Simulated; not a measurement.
**C$_{6}$O$_{3}$S$_{3}$W: one change and its effect**

System: C$_{6}$O$_{3}$S$_{3}$W (fac-W(CS)3(CO)3), charge −1, multiplicity 2.
Method of run 1: UKS PBE0-D4/def2-TZVP.

The geometry comes from this level: PBE-D4/def2-SVP. Text and figures count atoms from 1; the logs count them from 0 in places.

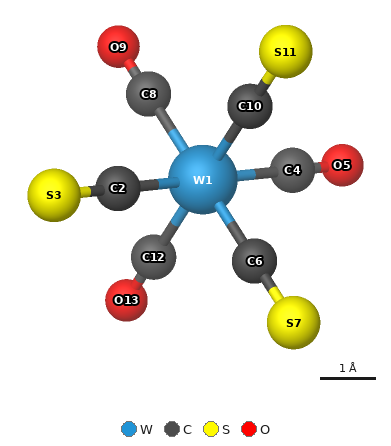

Figure 1. The structure (ball-and-stick view, seen on its broad side; atoms are numbered from 1 in the order of the input). Sticks mark near contacts.

## The input, run 1
```yaml
crystal:
  periodic: [false, false, false]
  atoms:
    - {symbol: W, position_ang: [-0.039657, -0.040032, -0.039998]}
    - {symbol: C, position_ang: [-0.037045, -0.030498, 1.997240]}
    - {symbol: S, position_ang: [-0.009881, 0.003625, 3.559007]}
    - {symbol: C, position_ang: [-0.013010, -0.016768, -2.153127]}
    - {symbol: O, position_ang: [0.019635, 0.015465, -3.308340]}
    - {symbol: C, position_ang: [1.997372, -0.020220, -0.018220]}
    - {symbol: S, position_ang: [3.558543, 0.022370, 0.025664]}
    - {symbol: C, position_ang: [-2.153053, -0.027148, -0.027079]}
    - {symbol: O, position_ang: [-3.308556, -0.000908, 0.000099]}
    - {symbol: C, position_ang: [-0.031953, 1.997146, -0.025453]}
    - {symbol: S, position_ang: [0.002725, 3.558701, 0.011207]}
    - {symbol: C, position_ang: [-0.010670, -2.153249, -0.024085]}
    - {symbol: O, position_ang: [0.025551, -3.308484, 0.003085]}
basis:
  gaussian: {orbitals: def2-TZVP}
total_charge: -1
magnetization: {spin_polarized: true, initial_magnetization: 1}
hamiltonian: {xc: pbe0, dispersion: d4}
scf: {omitted_lower_state_checks: [starts]}
output: {orbitals: {seedname: orbitals}}
```

Command:
```bash
dft run in.yaml --threads 4 --pin off --events-out ev --progress --plain --max-ram 6963MiB
```

Hardware: 4 threads of Arm Neoverse V2, 23 GiB of memory available, shared host.

## Output (run 1)
```
Functional definition: PBE0
  parameter a = 0.25
  parameter kappa = 0.804
  parameter beta = 0.06672455060314922
  exchange = (1 - a)*pbe_x(kappa = kappa, mu = beta*pi^2/3) + a*exact_x
  correlation = pbe_c(beta = beta)
these checks for a lower state are left out or cut short: starts
2746 factors; their error is unknown
the host lacks memory for fits, so the integrals are decomposed
2826 factors; integrals over basis functions are off by at most 1.2e-3 eV
mean field evaluation 1: about -46667.9560 eV, gradient 4.6e1 eV
mean field evaluation 2: about -46636.8688 eV, gradient 9.1e1 eV
mean field evaluation 4: about -46676.0579 eV, gradient 9.7e0 eV
mean field evaluation 8: about -46676.4685 eV, gradient 6.3e-1 eV
mean field evaluation 16: about -46676.7649 eV, gradient 3.6e-2 eV
mean field evaluation 32: about -46676.7650 eV, gradient 1.8e-3 eV
mean field -46676.76501006 eV, -1715.3394754720 hartree, gradient 7.0e-6 eV, S^2 0.776241; 0 other end points of the search recorded, 0 dependent functions left out
reference -46676.76504736 eV, -1715.3394768428 hartree; 62, 61 occupied and 368, 369 virtual orbitals, 2826 factors
Total energy: -46677.41545222 eV, -1715.3633787805 hartree
Checks for a lower state left out: starts
```

For run 2 the input was changed thus:
```diff
-total_charge: -1
+total_charge: 1
```

What does this change do to the results?

The total energies belong to different systems, so their difference says nothing on which is more stable or more accurate. The HOMO goes from 0.03 to −10.93 eV. The LUMO goes from 1.40 to −9.33 eV. On the same kind of shared host run 2 took about 0.63 times as long.

## Output (run 2)
```
Functional definition: PBE0
  parameter a = 0.25
  parameter kappa = 0.804
  parameter beta = 0.06672455060314922
  exchange = (1 - a)*pbe_x(kappa = kappa, mu = beta*pi^2/3) + a*exact_x
  correlation = pbe_c(beta = beta)
these checks for a lower state are left out or cut short: starts
2746 factors; their error is unknown
the host lacks memory for fits, so the integrals are decomposed
2826 factors; integrals over basis functions are off by at most 1.2e-3 eV
mean field evaluation 1: about -46632.4900 eV, gradient 8.6e1 eV
mean field evaluation 2: about -46448.5741 eV, gradient 2.0e2 eV
mean field evaluation 4: about -46653.6342 eV, gradient 5.4e1 eV
mean field evaluation 8: about -46667.1325 eV, gradient 6.2e-1 eV
mean field evaluation 16: about -46667.4395 eV, gradient 2.5e-2 eV
mean field evaluation 32: about -46667.4447 eV, gradient 4.0e-3 eV
mean field -46667.44474639 eV, -1714.9969620996 hartree, gradient 2.2e-6 eV, S^2 0.768416; 0 other end points of the search recorded, 0 dependent functions left out
reference -46667.44478697 eV, -1714.9969635909 hartree; 61, 60 occupied and 369, 370 virtual orbitals, 2826 factors
Total energy: -46668.05047516 eV, -1715.0192222215 hartree
Checks for a lower state left out: starts
```

## The two runs side by side

```tsv
quantity	run 1	run 2
outcome	converged	converged
total energy (hartree)	−1715.363379	−1715.019222
HOMO (eV)	0.03	−10.93
LUMO (eV)	1.40	−9.33
⟨S²⟩	0.776	0.768
basis functions	430	430
wall time (shared host)	2.7 min	1.7 min
```

For run 1: The highest filled orbital lies above zero: either the extra electron isn't bound at this level, or the self-interaction error of the functional lifts the level.
